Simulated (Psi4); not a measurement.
## Run report: TiH3O4, single-point calculation

TiH3O4, multiplicity 2, computed with M06-2X/def2-SVP, UKS (Psi4 1.11).

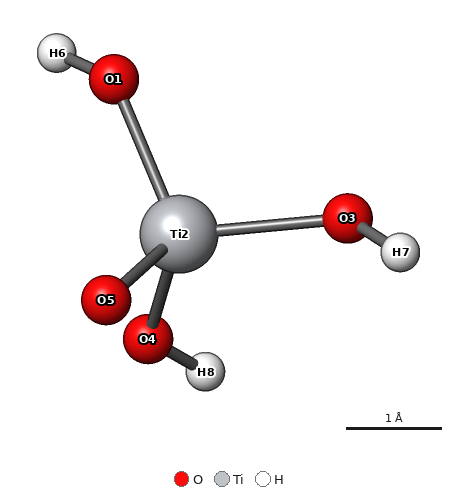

The structure as given in the input (ball-and-stick view, seen at a tilt; atoms are numbered from 1 in the order of the input). Sticks mark near contacts. Bond lengths as drawn: H–O 0.96 Å and O–Ti 1.80 Å.

Summary

| quantity | value |
| --- | --- |
| outcome | converged |
| total energy | −1151.764096 hartree |
| basis functions | 102 |
| ⟨S²⟩ | 0.757 |
| dipole moment | 2.08 D |
| hardware | 1 thread of Intel Xeon (Granite Rapids), 64 GiB of memory available, shared host |
| wall time | 21 s |
| peak memory | 1.2 GiB |

The input (h3o4ti.dat)
```
memory 1.6 GB

molecule {
  0 2
  O     -0.125250     1.268390    -1.272730
  Ti     0.000070     0.000090    -0.000050
  O      1.651710    -0.715310    -0.066120
  O     -1.235630    -1.279200    -0.283830
  O     -0.290490     0.726280     1.622320
  H     -0.813470     1.413950    -1.922910
  H      2.270980    -0.885970     0.644480
  H     -1.123140    -2.176250    -0.600550
  units angstrom
  symmetry c1
}

set {
  reference uks
}

E, wfn = energy('m06-2x/def2-SVP', return_wfn=True)
```

Command:
```bash
psi4 -n 1 h3o4ti.dat h3o4ti.out
```

Log
```
Psi4 1.11 release

   => Loading Basis Set <=

    Name: DEF2-SVP
    Role: ORBITAL
    Keyword: BASIS

         ---------------------------------------------------------
                                   SCF
                              UKS Reference
                        1 Threads,   1525 MiB Core
         ---------------------------------------------------------

  ==> Geometry <==

    Molecular point group: c1
    Full point group: C1

    Geometry (in Angstrom), charge = 0, multiplicity = 2:

       Center              X                  Y                   Z               Mass
    ------------   -----------------  -----------------  -----------------  -----------------
         O           -0.128258071749     1.282781281306    -1.256185234009    15.994914619570
         TI          -0.002938071749     0.014481281306     0.016494765991    47.947941980000
         O            1.648701928251    -0.700918718694    -0.049575234009    15.994914619570
         O           -1.238638071749    -1.264808718694    -0.267285234009    15.994914619570
         O           -0.293498071749     0.740671281306     1.638864765991    15.994914619570
         H           -0.816478071749     1.428341281306    -1.906365234009     1.007825032230
         H            2.267971928251    -0.871578718694     0.661024765991     1.007825032230
         H           -1.126148071749    -2.161858718694    -0.584005234009     1.007825032230

  Running in c1 symmetry.

  Rotational constants: A =      0.11424  B =      0.11196  C =      0.10855 [cm^-1]
  Rotational constants: A =   3424.78476  B =   3356.38169  C =   3254.26789 [MHz]
  Nuclear repulsion =  314.289744382991842

  Charge       = 0
  Multiplicity = 2
  Electrons    = 57
  Nalpha       = 29
  Nbeta        = 28

  ==> Algorithm <==

  SCF Algorithm Type is DF.
  DIIS enabled.
  MOM disabled.
  Fractional occupation disabled.
  Guess Type is SAD.
  Energy threshold   = 1.00e-06
  Density threshold  = 1.00e-06
  Integral threshold = 1.00e-12

  ==> Primary Basis <==

  Basis Set: DEF2-SVP
    Blend: DEF2-SVP
    Number of shells: 44
    Number of basis functions: 102
    Number of Cartesian functions: 111
    Spherical Harmonics?: true
    Max angular momentum: 3

  ==> DFT Potential <==

   => LibXC <=

    Version 7.1.2

   => Composite Functional: M06-2X <=

    Deriv               =              1
    GGA                 =           TRUE
    Meta                =           TRUE

    Exchange Hybrid     =           TRUE
    MP2 Hybrid          =          FALSE

   => Exchange Functionals <=

    1.0000   XC_HYB_MGGA_X_M06_2X

   => Exact (HF) Exchange <=

    0.5400               HF

   => Correlation Functionals <=

    1.0000   XC_MGGA_C_M06_2X

   => LibXC Density Thresholds  <==

    XC_MGGA_C_M06_2X:  1.00E-12
    XC_HYB_MGGA_X_M06_2X:  1.00E-15

   => Molecular Quadrature <=

    Radial Scheme          =       TREUTLER
    Pruning Scheme         =           NONE
    Nuclear Scheme         =       TREUTLER

    Blocking Scheme        =         OCTREE
    BS radius alpha        =              1
    Pruning alpha          =              1
    Radial Points          =             75
    Spherical Points       =            302
    Total Points           =         174525
    Total Blocks           =           1382
    Max Points             =            256
    Max Functions          =             99
    Weights Tolerance      =       1.00E-15

   => Loading Basis Set <=

    Name: (DEF2-SVP AUX)
    Role: JKFIT
    Keyword: DF_BASIS_SCF

  ==> Integral Setup <==

  DFHelper Memory: AOs need 0.054 GiB; user supplied 0.249 GiB.
  SCF_SUBTYPE=INCORE selected. In-core MEM_DF algorithm will be used.
  Using in-core AOs.

  ==> MemDFJK: Density-Fitted J/K Matrices <==

    J tasked:                   Yes
    K tasked:                   Yes
    wK tasked:                   No
    Memory [MiB]:               254
    Algorithm:                 Core
    Schwarz Cutoff:           1E-12
    Mask sparsity (%):       1.6917
    Fitting Condition:        1E-10

   => Auxiliary Basis Set <=

  Basis Set: (DEF2-SVP AUX)
    Blend: DEF2-UNIVERSAL-JKFIT
    Number of shells: 176
    Number of basis functions: 626
    Number of Cartesian functions: 809
    Spherical Harmonics?: true
    Max angular momentum: 6

  Cached 100.0% of DFT collocation blocks in 0.869 [GiB].

  Minimum eigenvalue in the overlap matrix is 2.2414298708E-02.
  Reciprocal condition number of the overlap matrix is 5.4816774068E-03.
    Using symmetric orthogonalization.

  ==> Pre-Iterations <==

  SCF Guess: Superposition of Atomic Densities via on-the-fly atomic UHF (no occupation information).

   -------------------------
    Irrep   Nso     Nmo
   -------------------------
     A        102     102
   -------------------------
    Total     102     102
   -------------------------

  ==> Iterations <==

                           Total Energy        Delta E     RMS |[F,P]|

   @DF-UKS iter SAD: -1149.90620513106342   -1.14991e+03   0.00000e+00
   @DF-UKS iter   1: -1151.14085744182921   -1.23465e+00   1.18011e-02 DIIS/ADIIS
   @DF-UKS iter   2: -1145.72932994027724    5.41153e+00   4.14622e-02 DIIS/ADIIS
   @DF-UKS iter   3: -1151.62410512133329   -5.89478e+00   6.13236e-03 DIIS/ADIIS
   @DF-UKS iter   4: -1151.75865307499976   -1.34548e-01   9.48639e-04 DIIS/ADIIS
   @DF-UKS iter   5: -1151.76332497005455   -4.67190e-03   2.76251e-04 DIIS/ADIIS
   @DF-UKS iter   6: -1151.76365553541905   -3.30565e-04   1.15765e-04 DIIS/ADIIS
   @DF-UKS iter   7: -1151.76375481672562   -9.92813e-05   2.80205e-05 DIIS
   @DF-UKS iter   8: -1151.76377788469881   -2.30680e-05   2.00500e-05 DIIS
   @DF-UKS iter   9: -1151.76378970593646   -1.18212e-05   1.58050e-05 DIIS
   @DF-UKS iter  10: -1151.76380303862788   -1.33327e-05   1.27695e-05 DIIS
   @DF-UKS iter  11: -1151.76381731080119   -1.42722e-05   1.21483e-05 DIIS
   @DF-UKS iter  12: -1151.76383774526198   -2.04345e-05   1.17710e-05 DIIS
   @DF-UKS iter  13: -1151.76389620110740   -5.84558e-05   1.08848e-05 DIIS
   @DF-UKS iter  14: -1151.76396134822335   -6.51471e-05   1.01917e-05 DIIS
   @DF-UKS iter  15: -1151.76404186579907   -8.05176e-05   1.36807e-05 DIIS
   @DF-UKS iter  16: -1151.76405425874759   -1.23929e-05   2.39231e-05 DIIS
   @DF-UKS iter  17: -1151.76408158119830   -2.73225e-05   1.74110e-05 DIIS
   @DF-UKS iter  18: -1151.76409087463458   -9.29344e-06   5.64164e-06 DIIS
   @DF-UKS iter  19: -1151.76409452154257   -3.64691e-06   2.31809e-06 DIIS
   @DF-UKS iter  20: -1151.76409559400690   -1.07246e-06   2.12851e-06 DIIS
   @DF-UKS iter  21: -1151.76409583995542   -2.45949e-07   2.00122e-06 DIIS
   @DF-UKS iter  22: -1151.76409611485451   -2.74899e-07   1.62039e-06 DIIS
   @DF-UKS iter  23: -1151.76409621584480   -1.00990e-07   3.10277e-06 DIIS
   @DF-UKS iter  24: -1151.76409628776355   -7.19187e-08   7.27813e-07 DIIS
  Energy and wave function converged.

  ==> Post-Iterations <==

   Electrons on quadrature grid:
      Nalpha   =   29.0000189385 ; deviation = 1.894e-05
      Nbeta    =   28.0000124551 ; deviation = 1.246e-05
      Ntotal   =   57.0000313936 ; deviation = 3.139e-05

   @Spin Contamination Metric:   7.271643589E-03
   @S^2 Expected:                7.500000000E-01
   @S^2 Observed:                7.572716436E-01
   @S   Expected:                5.000000000E-01
   @S   Observed:                5.000000000E-01

    Orbital Energies [Eh]
    ---------------------

    Alpha Occupied:

       1A   -180.524362     2A    -20.515373     3A    -19.685624
       4A    -19.640427     5A    -19.634125     6A    -19.630923
       7A    -17.220369     8A    -17.219794     9A    -17.219284
      10A     -2.637175    11A     -1.707697    12A     -1.707043
      13A     -1.704857    14A     -1.079050    15A     -1.069505
      16A     -1.064697    17A     -1.052467    18A     -0.575108
      19A     -0.569684    20A     -0.566263    21A     -0.501995
      22A     -0.466517    23A     -0.448882    24A     -0.439555
      25A     -0.432222    26A     -0.418926    27A     -0.410148
      28A     -0.398905    29A     -0.390735

    Alpha Virtual:

      30A     -0.001576    31A      0.002795    32A      0.003685
      33A      0.022762    34A      0.031518    35A      0.040752
      36A      0.113164    37A      0.116955    38A      0.155761
      39A      0.204949    40A      0.263541    41A      0.278299
      42A      0.293434    43A      0.597152    44A      0.629144
      45A      0.633968    46A      0.689315    47A      0.712227
      48A      0.741942    49A      0.773981    50A      0.800892
      51A      0.967378    52A      1.024547    53A      1.027922
      54A      1.049540    55A      1.054133    56A      1.058139
      57A      1.064094    58A      1.079916    59A      1.084359
      60A      1.178011    61A      1.199924    62A      1.224176
      63A      1.333689    64A      1.342667    65A      1.360419
      66A      1.371434    67A      1.442263    68A      1.479875
      69A      1.507122    70A      1.512469    71A      1.537522
      72A      1.570958    73A      1.651844    74A      1.661252
      75A      1.691482    76A      1.744986    77A      1.758631
      78A      1.763917    79A      1.825458    80A      2.292395
      81A      2.329455    82A      2.337806    83A      2.645699
      84A      2.651200    85A      2.716060    86A      2.740292
      87A      2.810454    88A      2.818081    89A      2.847548
      90A      2.875558    91A      2.886159    92A      2.908256
      93A      2.924007    94A      3.040076    95A      3.065038
      96A      3.080171    97A      3.116315    98A      3.152044
      99A      3.184318   100A      3.736358   101A      3.768789
     102A      3.777219

    Beta Occupied:

       1A   -180.524309     2A    -20.515894     3A    -19.669521
       4A    -19.639514     5A    -19.633004     6A    -19.630931
       7A    -17.220571     8A    -17.220296     9A    -17.219983
      10A     -2.639366    11A     -1.710454    12A     -1.708902
      13A     -1.707157    14A     -1.075686    15A     -1.066875
      16A     -1.063443    17A     -0.971422    18A     -0.574264
      19A     -0.568828    20A     -0.565988    21A     -0.447787
      22A     -0.437204    23A     -0.432480    24A     -0.423288
      25A     -0.409610    26A     -0.406015    27A     -0.389903
      28A     -0.382741

    Beta Virtual:

      29A     -0.125696    30A     -0.001982    31A      0.002589
      32A      0.010589    33A      0.023365    34A      0.039508
      35A      0.055833    36A      0.114195    37A      0.118741
      38A      0.154822    39A      0.205738    40A      0.264162
      41A      0.282834    42A      0.295057    43A      0.596845
      44A      0.630952    45A      0.634809    46A      0.690141
      47A      0.716241    48A      0.742305    49A      0.777398
      50A      0.802105    51A      0.973861    52A      1.032061
      53A      1.052206    54A      1.056329    55A      1.059060
      56A      1.065981    57A      1.074272    58A      1.086633
      59A      1.110044    60A      1.179384    61A      1.200982
      62A      1.228147    63A      1.341494    64A      1.351959
      65A      1.367938    66A      1.375986    67A      1.445210
      68A      1.480744    69A      1.508821    70A      1.514597
      71A      1.537910    72A      1.572423    73A      1.652258
      74A      1.662486    75A      1.691615    76A      1.745456
      77A      1.759118    78A      1.768897    79A      1.828222
      80A      2.293063    81A      2.330179    82A      2.338453
      83A      2.705267    84A      2.726603    85A      2.736662
      86A      2.750102    87A      2.822175    88A      2.825565
      89A      2.857010    90A      2.879408    91A      2.899310
      92A      2.929520    93A      2.949204    94A      3.042572
      95A      3.068352    96A      3.082962    97A      3.117762
      98A      3.153338    99A      3.184913   100A      3.737330
     101A      3.769865   102A      3.777761

    Final Occupation by Irrep:
              A
    DOCC [    28 ]
    SOCC [     1 ]
    NA   [    29 ]
    NB   [    28 ]

  @DF-UKS Final Energy: -1151.76409628776355

   => Energetics <=

    Nuclear Repulsion Energy =            314.2897443829918416
    One-Electron Energy =               -2204.9179253176821476
    Two-Electron Energy =                 775.7300306016375089
    DFT Exchange-Correlation Energy =     -36.8659459547108099
    Empirical Dispersion Energy =           0.0000000000000000
    VV10 Nonlocal Energy =                  0.0000000000000000
    Total Energy =                      -1151.7640962877635502

  UHF NO Occupations:
  HONO-2 :   27  A 1.9989386
  HONO-1 :   28  A 1.9987277
  HONO-0 :   29  A 1.0000000
  LUNO+0 :   30  A 0.0012723
  LUNO+1 :   31  A 0.0010614
  LUNO+2 :   32  A 0.0009668
  LUNO+3 :   33  A 0.0002563

Computation Completed

Properties will be evaluated at   0.000000,   0.000000,   0.000000 [a0]

Properties computed using the SCF density matrix

 Multipole Moments:

 ------------------------------------------------------------------------------------
     Multipole            Electronic (a.u.)      Nuclear  (a.u.)        Total (a.u.)
 ------------------------------------------------------------------------------------

 L = 1.  Multiply by 2.5417464519 to convert [e a0] to [Debye]
 Dipole X            :         -0.2949290            0.3159053            0.0209764
 Dipole Y            :          0.8387070           -1.5584703           -0.7197633
 Dipole Z            :          1.3893599           -1.7761693           -0.3868094
 Magnitude           :                                                    0.8173866

 ------------------------------------------------------------------------------------

	total time  =         20 seconds =       0.33 minutes

    Psi4 run time: 0:00:20.27
```
